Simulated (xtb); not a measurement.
# C2HF2O (SMILES O=C[C](F)F) at 4 levels

Aim: a comparison of 4 runs (GFN-FF, GFN2-xTB, GFN0-xTB, GFN1-xTB) of C2HF2O. 

The results are computed with xtb 6.7.1.

5 further runs of the same task are left out: 3 that didn't finish, 2 set aside as unsound or not needed.

## 1. The system as given

C2HF2O has 6 atoms, charge 0, and is taken as a doublet. As SMILES, `O=C[C](F)F`. Geometry: relaxed at GFN2-xTB. This is one conformer, not always the lowest.

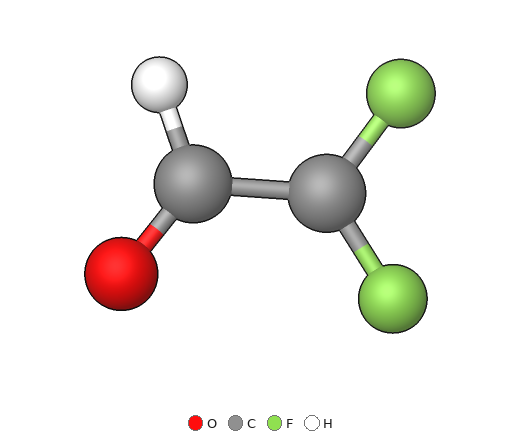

The structure, seen from a chosen angle (oxygen red, carbon grey, fluorine green, hydrogen white).

## 2. Energy and gradient at GFN-FF (run 1)

Input file .CHRG:

```
0
```

Input file .UHF:

```
1
```

Input file geom.xyz:

```xyz
6

O      0.62597     0.23932     1.64856
C     -0.17496     0.06080     0.74529
C      0.16515    -0.04519    -0.62293
F     -0.73140    -0.24129    -1.56821
F      1.37535     0.02223    -1.12138
H     -1.26011    -0.03586     0.91868
```

Started as:

```bash
xtb --grad --gff -P 1 -- geom.xyz > xtb.out 2> xtb.err
```

What it wrote:

```text
* xtb version 6.7.1
[...]
         ::                     SUMMARY                     ::
         :::::::::::::::::::::::::::::::::::::::::::::::::::::
         :: total energy              -0.905302120002 Eh    ::
         :: gradient norm              0.041684287267 Eh/a0 ::
         ::.................................................::
         :: bond energy               -0.889083390371 Eh    ::
         :: angle energy               0.003734261462 Eh    ::
         :: torsion energy             0.000001366773 Eh    ::
         :: repulsion energy           0.052955951744 Eh    ::
         :: electrostat energy        -0.071355378700 Eh    ::
         :: dispersion energy         -0.001611746019 Eh    ::
         :: HB energy                 -0.000000028009 Eh    ::
         :: XB energy                  0.000000000000 Eh    ::
         :: bonded atm energy          0.000056843117 Eh    ::
         :: external energy            0.000000000000 Eh    ::
         :: add. restraining           0.000000000000 Eh    ::
         :: total charge              -0.000000000000 e     ::
[...]
molecular dipole:
                 x           y           z       tot (Debye)
 q only:       -0.855      -0.084       0.026       2.185
           -------------------------------------------------
          | TOTAL ENERGY               -0.905302120002 Eh   |
          | GRADIENT NORM               0.041684287267 Eh/α |
           -------------------------------------------------
########################################################################
[WARNING] Runtime exception occurred
-1- gfnff_setup: Could not read topology file.
########################################################################
[...]
```

Standard error:

```text
normal termination of xtb
```

Wall time 0.013 s (1 thread of Arm Neoverse V1, shared host).

## 3. Energy and gradient at GFN2-xTB (run 2)

Input file start.xyz:

```xyz
6

O      0.62597000     0.23932000     1.64856000
C     -0.17496000     0.06080000     0.74529000
C      0.16515000    -0.04519000    -0.62293000
F     -0.73140000    -0.24129000    -1.56821000
F      1.37535000     0.02223000    -1.12138000
H     -1.26011000    -0.03586000     0.91868000
```

Started as:

```bash
xtb start.xyz --uhf 1 --json --grad --parallel 1 > start.out 2> xtb.err
```

What it wrote:

```text
* xtb version 6.7.1
[...]
          :  # basis functions                  21          :
[...]
          :  # electrons                        29          :
[...]
          :  Hamiltonian                  GFN2-xTB          :
[...]
          :  net charge                          0          :
          :  unpaired electrons                  1          :
[...]
   *** convergence criteria satisfied after 10 iterations ***
[...]
         ::                     SUMMARY                     ::
         :::::::::::::::::::::::::::::::::::::::::::::::::::::
         :: total energy             -18.225587088940 Eh    ::
         :: gradient norm              0.000777776592 Eh/a0 ::
         :: HOMO-LUMO gap              4.425921974826 eV    ::
         ::.................................................::
         :: SCC energy               -18.329680984428 Eh    ::
         :: -> isotropic ES            0.036617686153 Eh    ::
         :: -> anisotropic ES          0.004496239970 Eh    ::
         :: -> anisotropic XC         -0.008800511826 Eh    ::
         :: -> dispersion             -0.002262757023 Eh    ::
         :: repulsion energy           0.104093895488 Eh    ::
         :: add. restraining           0.000000000000 Eh    ::
         :: total charge               0.000000000000 e     ::
         :::::::::::::::::::::::::::::::::::::::::::::::::::::
[...]
        15        1.0000           -0.4175896             -11.3632 (HOMO)
        16                         -0.2549399              -6.9373 (LUMO)
[...]
          | TOTAL ENERGY              -18.225587088940 Eh   |
          | GRADIENT NORM               0.000777776592 Eh/α |
          | HOMO-LUMO GAP               4.425921974826 eV   |
           -------------------------------------------------
[...]
```

Standard error:

```text
normal termination of xtb
```

Wall time 0.022 s (1 thread of Arm Neoverse V1, shared host).

Run 3 isn't shown in full; the table further down has it.

## 4. Energy and gradient at GFN1-xTB (run 4)

.CHRG is that of step 2.

.UHF is that of step 2.

Input file input.xyz:

```xyz
6

O      0.625970     0.239320     1.648560
C     -0.174960     0.060800     0.745290
C      0.165150    -0.045190    -0.622930
F     -0.731400    -0.241290    -1.568210
F      1.375350     0.022230    -1.121380
H     -1.260110    -0.035860     0.918680
```

Started as:

```bash
xtb --json --grad --gfn1 --parallel 1 -- input.xyz > xtb.out 2> xtb.err
```

What it wrote:

```text
* xtb version 6.7.1
[...]
          :  # basis functions                  22          :
[...]
          :  # electrons                        29          :
[...]
          :  Hamiltonian                  GFN1-xTB          :
[...]
          :  net charge                          0          :
          :  unpaired electrons                  1          :
[...]
   *** convergence criteria satisfied after 10 iterations ***
[...]
         ::                     SUMMARY                     ::
         :::::::::::::::::::::::::::::::::::::::::::::::::::::
         :: total energy             -19.655875554794 Eh    ::
         :: gradient norm              0.018012929885 Eh/a0 ::
         :: HOMO-LUMO gap              4.492915135751 eV    ::
         ::.................................................::
         :: SCC energy               -19.755277728687 Eh    ::
         :: -> electrostatic           0.078804680417 Eh    ::
         :: repulsion energy           0.100605944123 Eh    ::
         :: dispersion energy         -0.001203770230 Eh    ::
         :: halogen bond corr.         0.000000000000 Eh    ::
         :: add. restraining           0.000000000000 Eh    ::
         :: total charge               0.000000000000 e     ::
         :::::::::::::::::::::::::::::::::::::::::::::::::::::
[...]
        15        1.0000           -0.4346934             -11.8286 (HOMO)
        16                         -0.2695818              -7.3357 (LUMO)
[...]
          | TOTAL ENERGY              -19.655875554794 Eh   |
          | GRADIENT NORM               0.018012929885 Eh/α |
          | HOMO-LUMO GAP               4.492915135751 eV   |
           -------------------------------------------------
[...]
```

Standard error:

```text
normal termination of xtb
```

It took 0.018 s on 1 thread of Arm Neoverse V1, shared host.

## 5. All runs side by side

```csv
run,level,energy (Eh),dipole moment (D),dispersion energy (kJ/mol),largest force (eV/Å),wall time
1,GFN-FF,-0.905302,2.19,-4.23,1.477,0.013 s
2,GFN2-xTB,-18.225587,2.23,-5.94,0.026,0.022 s
3,GFN0-xTB,-15.701573,3.96,-2.81,2.340,0.022 s
4,GFN1-xTB,-19.655876,3.29,-3.16,0.676,0.018 s
```

## 6. Results

```
                          quantity         value
               run 4: total energy  -19.65588 Eh
              run 4: dipole moment        3.29 D
run 4: HOMO energy (partly filled)     -11.83 eV
                run 4: LUMO energy      -7.34 eV
          run 4: dispersion energy  -3.16 kJ/mol
   run 4: largest force on an atom    0.676 eV/Å
```

The dipole moment (its size) runs from 2.19 D (GFN-FF) to 3.96 D (GFN0-xTB). Force-field and semi-empirical energies have zeros of their own, so their totals don't compare. All runs together took 0.075 s, the longest 0.022 s.
